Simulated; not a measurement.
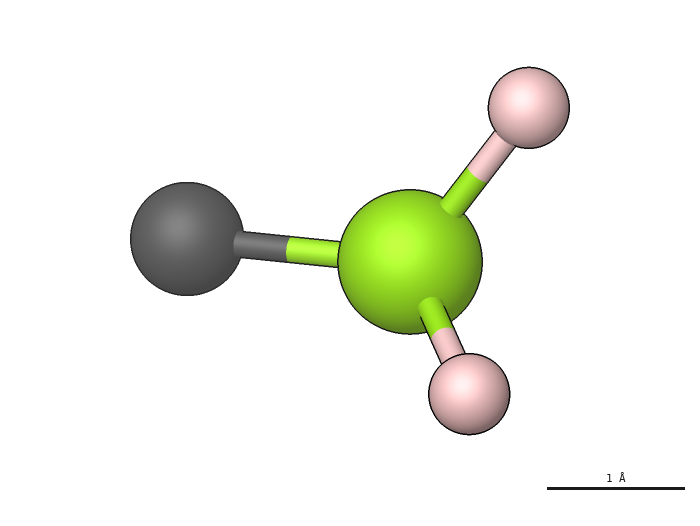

Colours: carbon dark grey, selenium green, hydrogen pink.

Computed geometry: PBE0-D4/def2-TZVP optimisation. No frequency run is at hand to confirm it as a minimum.

Description:

It has 4 atoms: 1 carbon, 2 hydrogen and 1 selenium (CH₂Se). This geometry has Cs symmetry.

The parts below concern this one geometry. Atoms keep their numbers from picture to picture.

## Shape

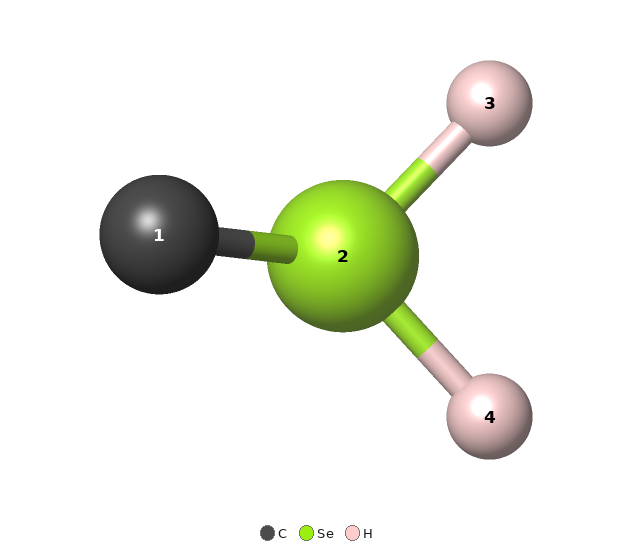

No frequency run is at hand to confirm it as a minimum.

**Which bond is the longest?**

C1–Se2, 1.760 Å.

## Electronic properties

No frequency run is at hand to confirm it as a minimum. Properties computed with RKS PBE0-D4/def2-TZVPP.

Predict the main results.

- HOMO energy (Kohn–Sham orbital): −5.91 eV
- LUMO energy (Kohn–Sham orbital): −2.91 eV
- HOMO–LUMO gap: 3.00 eV

## Dipole moment

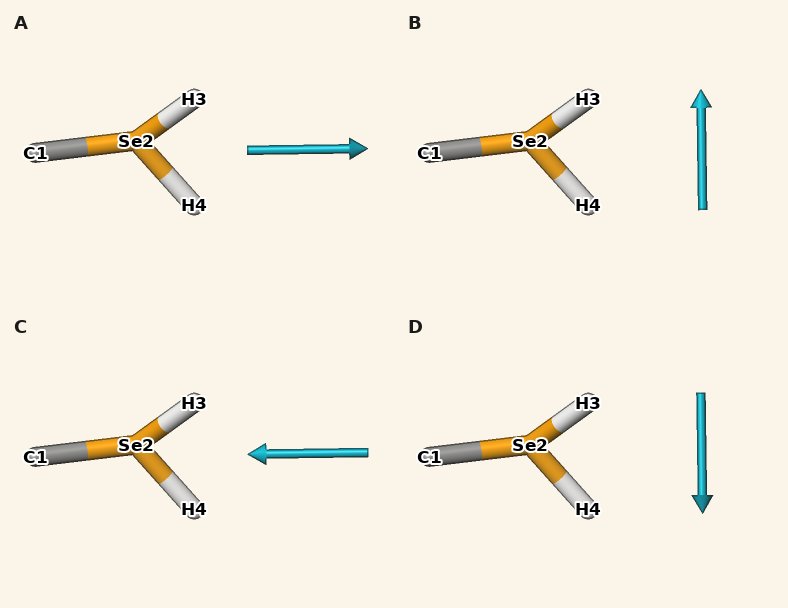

The same molecule four times, each with an arrow. No frequency run is at hand to confirm it as a minimum. Level of theory: RKS PBE0-D4/def2-TZVP.

**Which arrow points along the dipole moment, from the negative to the positive end?**

A. The dipole moment is 3.75 D; it points from the side of C1 to the side of H3, H4 (the outermost atoms at the two ends).

## Charges

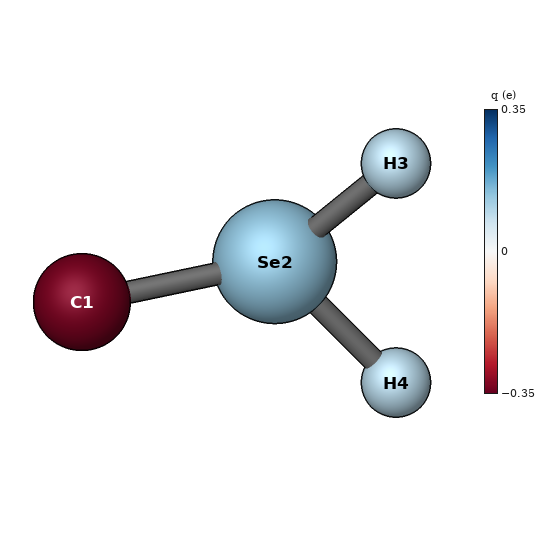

Atoms are coloured by their Mulliken charges. No frequency run is at hand to confirm it as a minimum. Properties computed with RKS PBE0-D4/def2-TZVP.

Give the Mulliken charges atom by atom.

```
atom  value (e)
  C1      −0.33
 Se2       0.14
  H3       0.10
  H4       0.10
```

Mulliken values depend strongly on the basis set and can even reverse the polarity of a bond.

Wall times with 4 atoms in the input: PBE0-D4/def2-TZVPP, 1.1 s; PBE0-D4/def2-TZVP, 15 s. They ran on 2 threads of Arm Neoverse V1. Launch command: `dft run in.yaml --threads 2 --pin off --events-out ev --progress --plain --max-ram 4352MiB`. Each time covers all that its run computed. The hosts were shared, and the program was a development build.
